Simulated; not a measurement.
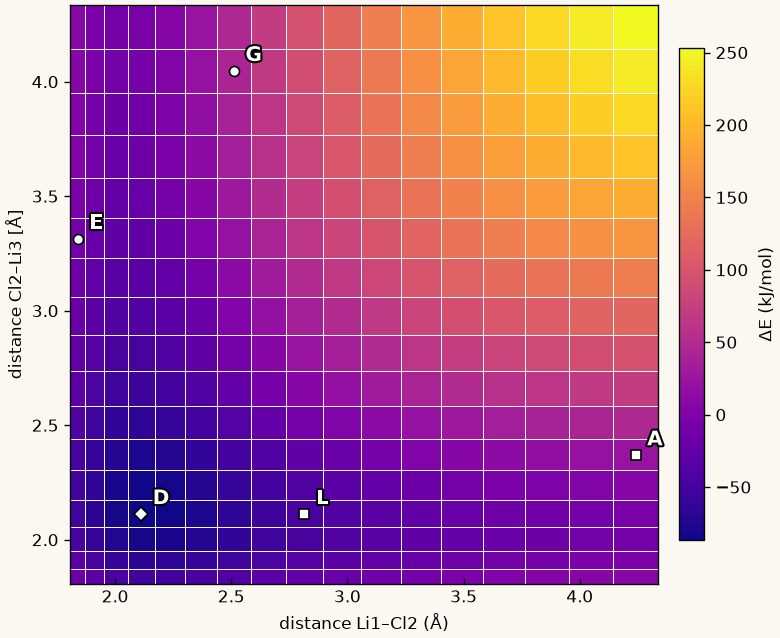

The system Li + ClLi, spin multiplicity 2. First axis: distance Li1–Cl2. Second axis: distance Cl2–Li3. Nothing is relaxed (the angle Li1–Cl2–Li3 is fixed at 100 degrees). The scan uses a 17 × 17 grid; 153 points were computed and 136 follow by symmetry. All energies are given in kJ/mol relative to Li far from the relaxed ClLi (each part in its own basis). The D4 coefficients can switch as the alkali atoms part, which puts small steps into the map. The calculation used UKS CAM-B3LYP-D4/def2-TZVPD.

The picture shows one coloured cell a grid point, lettered points.

Question: Is D the lowest point of the computed grid?

Answer: Yes. D, at distance Li1–Cl2 = 2.112 Å, distance Cl2–Li3 = 2.112 Å, has the lowest energy of the grid.

Question: Rank the lettered points by energy, lowest first.

Answer: D (−87 kJ/mol), L (−48 kJ/mol), E (−9 kJ/mol), A (23 kJ/mol), G (43 kJ/mol).

Timing: the run behind this (3 atoms in its input) took 9.2 min of wall time on one thread of Arm Neoverse V2. The host was shared, so the time is rough. The program was a development build.
